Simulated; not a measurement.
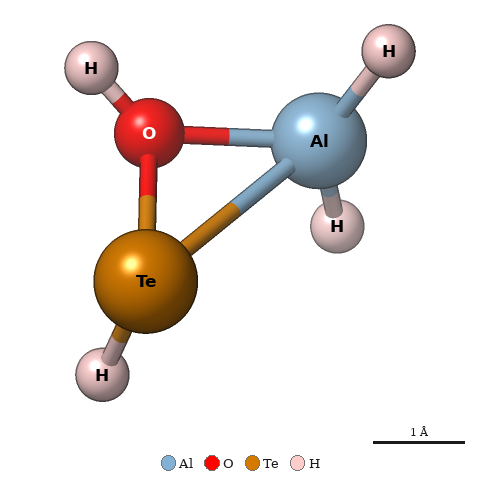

Depth is shown by fading: the farther an atom, the more it takes the colour of the background. Charge +1, singlet. The geometry was computed by an optimisation with PBE-D4/def2-SVP. No frequency run is at hand to confirm it as a minimum. Masses are those of the most abundant isotopes; constants are for the rigid equilibrium geometry.

> Classify the rotor and give the rotational constants (GHz).

An asymmetric top (C1): A = 14.0, B = 2.07, C = 1.91 GHz. Ray's parameter κ is −0.97, close to the prolate limit.

Timing: the calculation behind this (7 atoms in its input) needed 3.8 s of wall time on 2 threads of AMD EPYC 9R45. The host was shared with other jobs. The program was a development build.
